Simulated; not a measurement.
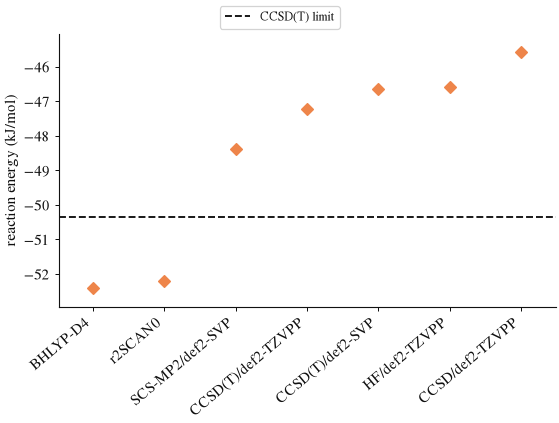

Electronic reaction energy of CH₅F₃Si₂ (F[SiH2]C[SiH](F)F) + SiH₃SCl (S[SiH2]Cl) → Si₂H₃SClF₂ (F[SiH](F)S[SiH2]Cl) + CH₅FSi (C[SiH2]F) (SMILES in brackets) at several levels (functionals in def2-TZVPP unless a basis is named), isolated molecules at PBE0-D4 triple-zeta geometries, minima by their frequencies, no zero-point or thermal terms. The line is frozen-core CCSD(T) at the basis limit (MP2 extrapolated from triple and quadruple zeta, plus CCSD(T) less MP2 in a smaller set). No dispersion term is added to r2SCAN0. The distance of SCS-MP2/def2-SVP, CCSD(T)/def2-TZVPP, CCSD(T)/def2-SVP and CCSD/def2-TZVPP to the limit includes basis error.

What range do the values span, the line included?

Answer. From −52.4 kJ/mol (BHLYP-D4) to −45.6 kJ/mol (CCSD/def2-TZVPP).

What do zero-point energy and temperature add?

Answer. Zero-point change 6.3 kJ/mol; at 298.15 K and 1 bar the CCSD(T) limit plus thermal terms gives an enthalpy of reaction of −43.8 and a free energy of −41.5 kJ/mol (harmonic PBE0-D4 modes, ideal gas).

Note: one conformer of each flexible molecule.
